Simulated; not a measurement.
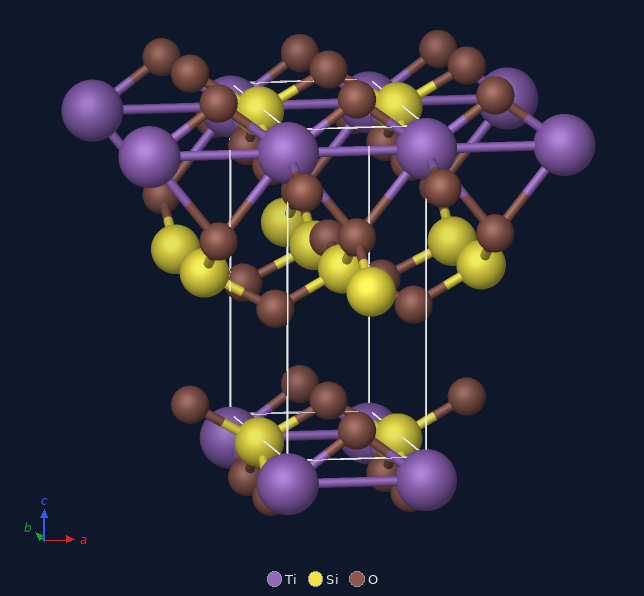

The crystal in a ball-and-stick representation, seen slightly off an axis. The lines enclose the conventional unit cell; boundary atoms appear with their images. Periodic images bonded to atoms of the box are shown as well.

TiSi₃O₈, space group Pmm2 (No. 25), a = 2.886 Å, b = 6.262 Å, c = 6.870 Å, α = 90.00°, β = 90.00°, γ = 90.00°. The initial geometry was a structure type filled with these elements by a generator (whether the compound takes this form wasn't checked). Earlier steps of the study, as a rule a relaxation of our own, may have changed the cell and positions, so they can lie some per cent off the listed ones. A calculation with the program used it as input.

This one geometry was computed with an electronic-structure code (DFT, plane waves, PAW) at four levels of theory: PBE0, HSE06, PBE and r2SCAN. It was relaxed beforehand with r2SCAN.

Which level gives the highest pressure at this volume, and what does that say about its equilibrium volume?

Answer. Highest: PBE (6.3 GPa), which points to the largest equilibrium volume. Lowest, with the smallest volume: PBE0 (-1.1 GPa) and HSE06 (-1.0 GPa). Levels within 0.5 GPa of each other can't be told apart.

How does the band gap change with the level of theory?

Answer. PBE: a gap of 3.31 eV, indirect, though the smallest direct gap is only 4 meV larger; r2SCAN: a gap of 3.74 eV, indirect, though the smallest direct gap is only 3 meV larger; HSE06: a gap of 5.10 eV, indirect, though the smallest direct gap is only 1 meV larger; PBE0: a gap of 5.87 eV, indirect, though the smallest direct gap is only 1 meV larger.

Collect the results in a table.

Answer.
| level | cutoff (eV) | k-mesh of the run's cell | gap (eV) | pressure (GPa) |
| --- | --- | --- | --- | --- |
| PBE0 | 420 | 6×2×2 | 5.87 | -1.1 |
| HSE06 | 420 | 6×2×2 | 5.10 | -1.0 |
| PBE | 420 | 8×4×4 | 3.31 | 6.3 |
| r2SCAN | 500 | 8×4×4 | 3.74 | 0.0 |

Gaps are taken on the k-mesh, the band path or extra points of each run.

Wall-clock times with 12 atoms in the input: PBE band structure, 15 s; r2SCAN single point, 18 s; PBE0 single point, 44 s; HSE06 single point, 63 s. They ran on one NVIDIA H100 GPU, with 2 threads of AMD EPYC 7R13 (Zen 3). This isn't a like-for-like benchmark. The hosts were shared with other jobs. The program was a development build.
